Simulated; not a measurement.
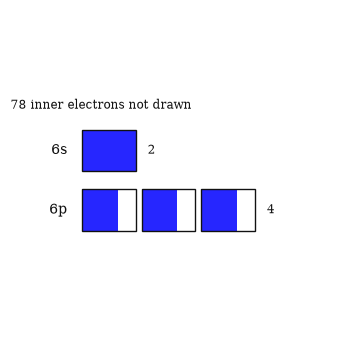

**Figure 1.** The outer shells as the input fills them: a box for each of the 2l + 1 orbitals, shaded by the share of the shell that is filled, with the electron count at the right.

**Atomic calculation for At⁺**

System: the At⁺ ion in the configuration [Xe] 4f14 5d10 6s2 6p4 (high spin).
Method: scalar-relativistic Kohn-Sham, LDA (Slater exchange, Perdew-Wang correlation), spin-polarised, spherical densities, point nucleus (the in-house radial solver).

## The input
```
Z 85
configuration [Hg] 6p4
relativity scalar-relativistic
functional lda,pw
spin polarised
nucleus point
c 137.035999084
```

Energies in input and log are in hartree, lengths in bohr.

Hardware: 1 CPU thread, shared host.

## Log
```
1s      1   1.0000       -3523.52590257
2s      1   1.0000        -639.09455725
2p      1   3.0000        -543.63112959
3s      1   1.0000        -156.16891798
3p      1   3.0000        -129.09881292
3d      1   5.0000        -102.75743715
4s      1   1.0000         -37.00557836
4p      1   3.0000         -28.14145989
4d      1   5.0000         -18.28419657
4f      1   7.0000          -7.49215988
5s      1   1.0000          -7.19419216
5p      1   3.0000          -4.62817559
5d      1   5.0000          -1.79326901
6s      1   1.0000          -1.05154604
6p      1   3.0000          -0.55735219
1s      2   1.0000       -3523.52432410
2s      2   1.0000        -639.09378573
2p      2   3.0000        -543.62999443
3s      2   1.0000        -156.16794341
3p      2   3.0000        -129.09774623
3d      2   5.0000        -102.75645532
4s      2   1.0000         -37.00403989
4p      2   3.0000         -28.13979408
4d      2   5.0000         -18.28236668
4f      2   7.0000          -7.49017584
5s      2   1.0000          -7.19000238
5p      2   3.0000          -4.62336354
5d      2   5.0000          -1.78317633
6s      2   1.0000          -1.01446761
6p      2   1.0000          -0.51683970
Etot -22855.584404903766
Ekin 26122.565455908996
Encl -57269.20301940053
Eh 8690.020376919194
Exc -398.9672183314274
err 1.6499845368197763e-08
it 14
```

## Orbitals

| orbital | occupation | energy (eV) | ⟨r⟩ (bohr) | outer maximum (bohr) |
| --- | --- | --- | --- | --- |
| 1s up | 1 | −95880.0 | 0.01529 | 0.00930 |
| 1s down | 1 | −95880.0 | 0.01529 | 0.00930 |
| 2s up | 1 | −17390.6 | 0.06431 | 0.0543 |
| 2s down | 1 | −17390.6 | 0.06431 | 0.0543 |
| 2p up | 3 | −14793.0 | 0.05884 | 0.0456 |
| 2p down | 3 | −14792.9 | 0.05884 | 0.0456 |
| 3s up | 1 | −4249.6 | 0.1660 | 0.153 |
| 3s down | 1 | −4249.5 | 0.1660 | 0.153 |
| 3p up | 3 | −3513.0 | 0.1686 | 0.154 |
| 3p down | 3 | −3512.9 | 0.1686 | 0.154 |
| 3d up | 5 | −2796.2 | 0.1529 | 0.126 |
| 3d down | 5 | −2796.1 | 0.1529 | 0.126 |
| 4s up | 1 | −1007.0 | 0.3634 | 0.343 |
| 4s down | 1 | −1006.9 | 0.3634 | 0.343 |
| 4p up | 3 | −765.768 | 0.3887 | 0.364 |
| 4p down | 3 | −765.723 | 0.3887 | 0.364 |
| 4d up | 5 | −497.538 | 0.4066 | 0.369 |
| 4d down | 5 | −497.489 | 0.4066 | 0.369 |
| 4f up | 7 | −203.872 | 0.4178 | 0.327 |
| 4f down | 7 | −203.818 | 0.4178 | 0.327 |
| 5s up | 1 | −195.764 | 0.7878 | 0.735 |
| 5s down | 1 | −195.650 | 0.7877 | 0.735 |
| 5p up | 3 | −125.939 | 0.8948 | 0.819 |
| 5p down | 3 | −125.808 | 0.8943 | 0.819 |
| 5d up | 5 | −48.797 | 1.124 | 0.966 |
| 5d down | 5 | −48.523 | 1.119 | 0.965 |
| 6s up | 1 | −28.614 | 1.919 | 1.70 |
| 6s down | 1 | −27.605 | 1.912 | 1.69 |
| 6p up | 3 | −15.166 | 2.461 | 2.12 |
| 6p down | 1 | −14.064 | 2.482 | 2.11 |

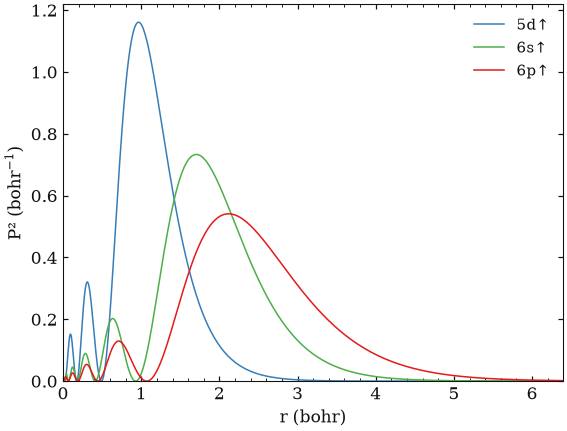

**Figure 2.** The radial probability densities P² of 5d up, 6p up and 6s up. 5d up: outer maximum at 0.966 bohr, ⟨r⟩ = 1.12 bohr, 2 nodes, eigenvalue −48.8 eV; 6s up: outer maximum at 1.70 bohr, ⟨r⟩ = 1.92 bohr, 5 nodes, eigenvalue −28.6 eV; 6p up: outer maximum at 2.12 bohr, ⟨r⟩ = 2.46 bohr, 4 nodes, eigenvalue −15.2 eV. The innermost lobes are too small to be seen at this scale.

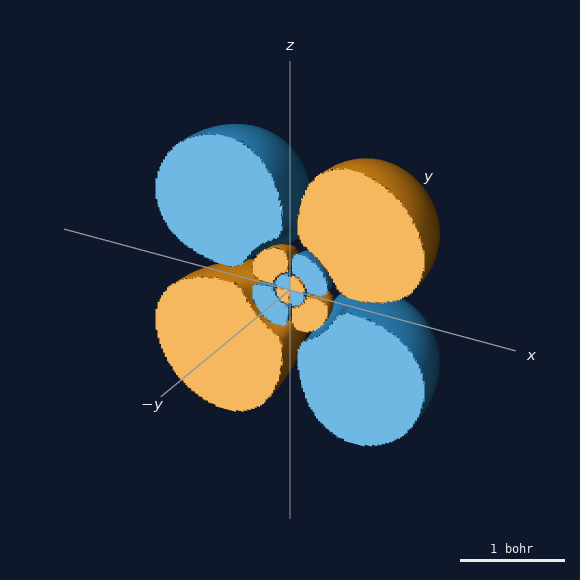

**Figure 3.** One occupied orbital of down spin is shown. The surface of constant |ψ| that holds about 85 % of the electron is drawn, orange where ψ is positive and blue where it is negative, with the half in front of the xz plane cut away and the cut face painted. The radial function comes from the spherical calculation and is multiplied by a real spherical harmonic; the overall sign is chosen so that the largest lobe of P(r) is positive; at the scalar-relativistic level it is the large component. It is 5d(xz) of down spin. It has the nodal planes xy and yz and 2 radial nodes, at r = 0.174 and 0.490 bohr. The outermost maximum of P² lies at 0.965 bohr, ⟨r⟩ = 1.12 bohr, 90 % of the charge lies within 1.66 bohr, and the eigenvalue is −48.5 eV, with 5 electrons in the shell for this spin.

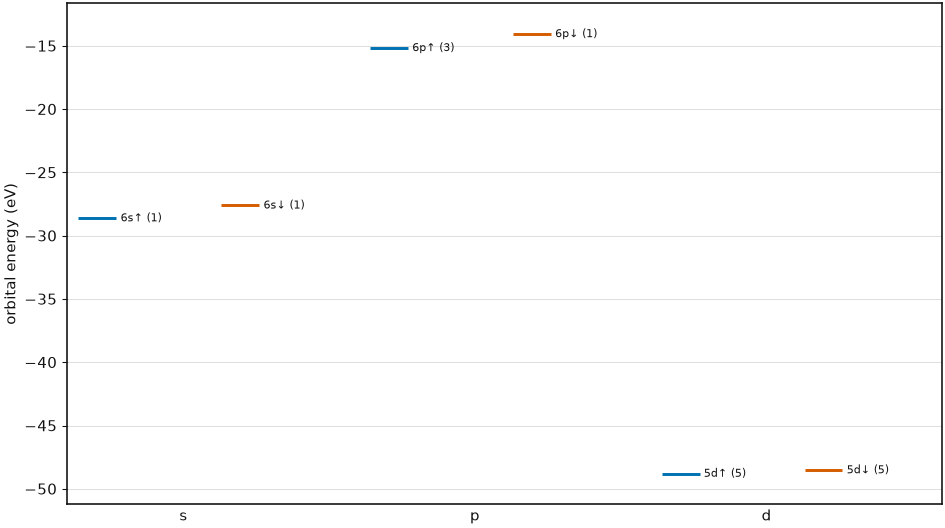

**Figure 4.** The outer levels are drawn by angular momentum (occupations in brackets, up spins at the left of each column and down spins at the right). The highest occupied level is 6p down at −14.1 eV. The highest 4 occupied levels, from the top down, are 6p down (−14.1 eV), 6p up (−15.2 eV), 6s down (−27.6 eV), 6s up (−28.6 eV). The largest exchange splitting (down less up) among the shells drawn in both spins is that of 6p, 1.10 eV.

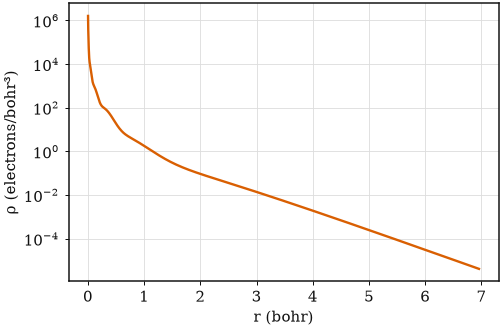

**Figure 5.** The electron density ρ(r) on a logarithmic scale. The density falls from 1.6×10⁶ electrons/bohr³ at the inner end (r = 0.00059 bohr) to 0.001 at r = 4.31 bohr, a common measure of the size of an atom or ion. The highest occupied orbital, 6p down (⟨r⟩ = 2.48 bohr, −14.1 eV), is also the most diffuse and sets the fall-off far out: over the last part drawn ln ρ falls by 2.1 per bohr, against 2√(−2ε) = 2.0 for the pure exponential. The steps in the slope mark the shells; the radial density has its minima at 0.020, 0.084 and 0.24 bohr.

## Key numbers

- outcome: converged
- total energy: −22855.5844 hartree
- kinetic energy: 26122.5655 hartree
- electron–nucleus energy: −57269.2030 hartree
- Hartree energy: 8690.0204 hartree
- exchange–correlation energy: −398.967218 hartree
- radius at density 0.001 e/bohr³: 4.31 bohr
- SCF iterations: 14

Time and hardware: the run behind this needed 0.32 s on one thread (processor not recorded).
